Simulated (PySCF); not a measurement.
# NMR shielding calculation of C₄H₅ClGeN₂

- system: C₄H₅ClGeN₂, SMILES Clc1cn[c]([GeH3])cn1
- method: GIAO WP04/pcSseg-1 NMR shielding, non-relativistic, IEF-PCM benzene (PySCF 2.14.0)

The geometry comes from this level: GFN2-xTB. Figures and captions count atoms from 1; the log counts them from 0 in places.

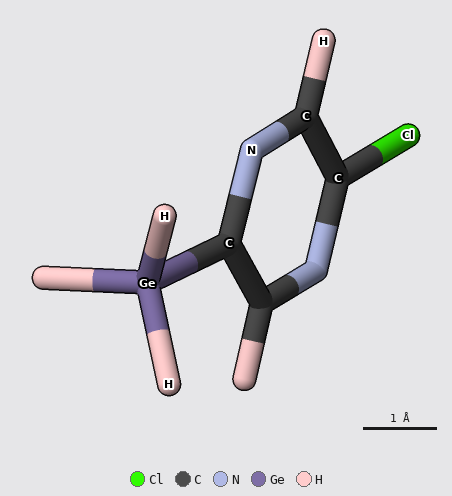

Fig. 1: The structure as given in the input (stick view, seen at a tilt). Sticks mark near contacts. Bond lengths as drawn: C–C 1.39 Å, C–Cl 1.72 Å, C–Ge 1.95 Å, C–H 1.08 Å, C–N 1.32 to 1.33 Å and Ge–H 1.48 to 1.49 Å.

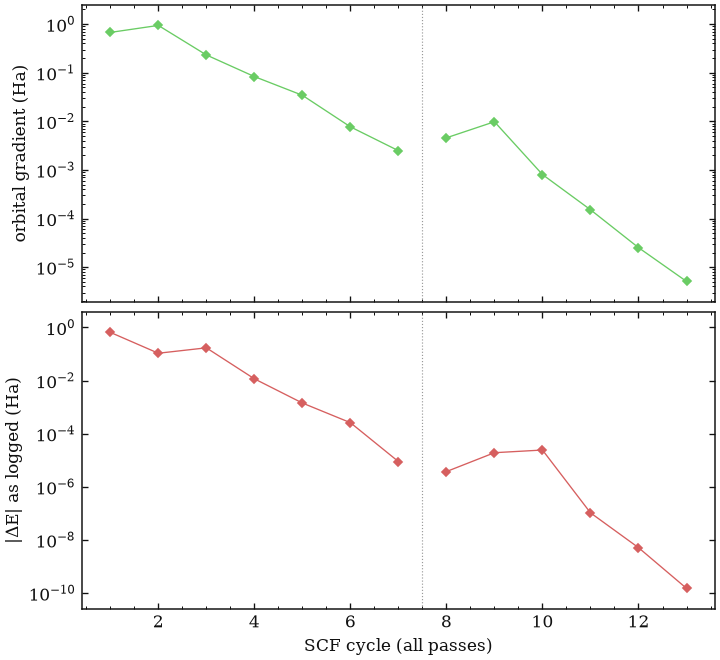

Fig. 2: Convergence of the self-consistent field: orbital gradient and size of the energy change against the SCF cycle. The dotted line marks the change from a coarse to the final integration grid. The first 7 cycles use a coarse grid, the final grid takes over at cycle 8, and the field converges after 13 cycles in all.

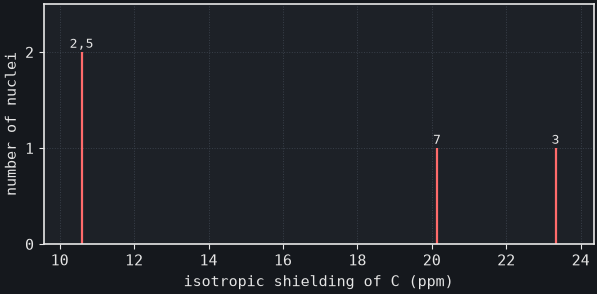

Fig. 3: Isotropic shieldings of the carbon nuclei in this fixed geometry, labelled by atom number; shielding grows to the right, so chemical shift grows to the left. The least shielded is C2 (10.4 ppm), the most shielded C3 (23.3 ppm).

The input that produced these results follows, with the program's output.

Input
```
{"job": {"xc": "WP04", "basis": "pcSseg-1", "solvent": "benzene", "kind": "nmr", "pop": false}, "charge": 0, "multiplicity": 1}
Cl    -3.876224     0.386219    -0.528030
C     -2.181582     0.214222    -0.318283
C     -1.565470     0.566849     0.882109
N     -0.262934     0.429947     1.024827
C      0.445812    -0.051565     0.004408
Ge     2.355959    -0.224361     0.366038
C     -0.191759    -0.394085    -1.181753
N     -1.497165    -0.260718    -1.340398
H     -2.121455     0.958774     1.721744
H      2.731981     0.764344     1.406654
H      3.141476    -0.005780    -0.884450
H      2.658264    -1.599332     0.858430
H      0.358709    -0.784026    -2.029024
```

The first line tells a small driver script what to run in PySCF; the rest is the geometry in Å.

Launch command:
```bash
OMP_NUM_THREADS=1 python <driver script> task.json out
```

Output
```
coarse grid: 57056 points
cycle   1  E = -2823.2561361883  dE =  6.549e-01  |g| = 6.751e-01  |ddm| = 3.768e+00
cycle   2  E = -2823.1489246892  dE =  1.072e-01  |g| = 9.411e-01  |ddm| = 1.372e+00
cycle   3  E = -2823.3201816284  dE = -1.713e-01  |g| = 2.322e-01  |ddm| = 9.334e-01
cycle   4  E = -2823.3318497889  dE = -1.167e-02  |g| = 8.339e-02  |ddm| = 2.590e-01
cycle   5  E = -2823.3332785820  dE = -1.429e-03  |g| = 3.436e-02  |ddm| = 9.274e-02
cycle   6  E = -2823.3335388002  dE = -2.602e-04  |g| = 7.703e-03  |ddm| = 3.187e-02
cycle   7  E = -2823.3335477293  dE = -8.929e-06  |g| = 2.489e-03  |ddm| = 7.059e-03
final grid: 118464 points
cycle   8  E = -2823.3335017426  dE =  3.750e-06  |g| = 4.582e-03  |ddm| = 6.345e-03
cycle   9  E = -2823.3334824970  dE =  1.925e-05  |g| = 9.810e-03  |ddm| = 1.235e-02
cycle  10  E = -2823.3335067627  dE = -2.427e-05  |g| = 8.043e-04  |ddm| = 8.621e-03
cycle  11  E = -2823.3335068675  dE = -1.048e-07  |g| = 1.517e-04  |ddm| = 5.989e-04
cycle  12  E = -2823.3335068726  dE = -5.116e-09  |g| = 2.521e-05  |ddm| = 1.292e-04
cycle  13  E = -2823.3335068727  dE = -1.501e-10  |g| = 5.089e-06  |ddm| = 2.350e-05
converged SCF energy = -2823.3335068727

GIAO shielding tensors (ppm)
atom      isotropic    diamagn.    paramagn.     s11        s22        s33       span
  0 Cl     636.546    1148.604    -512.057    439.303    495.386    974.950    535.648
  1 C       10.355     257.891    -247.535    -81.286     29.667     82.685    163.972
  2 C       23.326     252.118    -228.792    -78.163     25.529    122.613    200.776
  3 N     -144.121     331.321    -475.443   -475.169   -224.943    267.748    742.917
  4 C       10.826     261.608    -250.781    -76.481    -29.972    138.932    215.413
  5 Ge    1503.559    2758.950   -1255.391   1416.385   1507.699   1586.595    170.210
  6 C       20.141     253.509    -233.368    -88.061     22.467    126.016    214.076
  7 N     -104.303     329.564    -433.867   -381.018   -180.168    248.275    629.293
  8 H       23.287      30.344      -7.057     19.147     21.966     28.746      9.600
  9 H       28.335      29.055      -0.720     21.568     23.921     39.515     17.947
 10 H       28.206      29.220      -1.014     21.514     23.898     39.206     17.692
 11 H       28.275      29.042      -0.768     22.577     23.211     39.036     16.458
 12 H       23.364      31.778      -8.414     18.937     22.274     28.882      9.945
```

Key numbers

| quantity | value |
| --- | --- |
| outcome | converged |
| total energy | −2823.333507 hartree |
| HOMO | −8.70 eV |
| LUMO | −3.98 eV |
| dipole moment | 1.71 D |
| isotropic shielding, Cl | 636.5 ppm |
| isotropic shielding, C | 10.4 to 23.3 ppm |
| isotropic shielding, N | −144.1 to −104.3 ppm |
| isotropic shielding, Ge | 1503.6 ppm |
| isotropic shielding, H | 23.3 to 28.3 ppm |
| hardware | 1 CPU thread, shared host |
| wall time | 39 s |
| peak memory | 1 GiB |

Notes

Spin–orbit coupling is left out, which matters for the heavy atoms.

Hardware: one thread of Intel Xeon Platinum 8259CL. The machine was shared with other jobs.
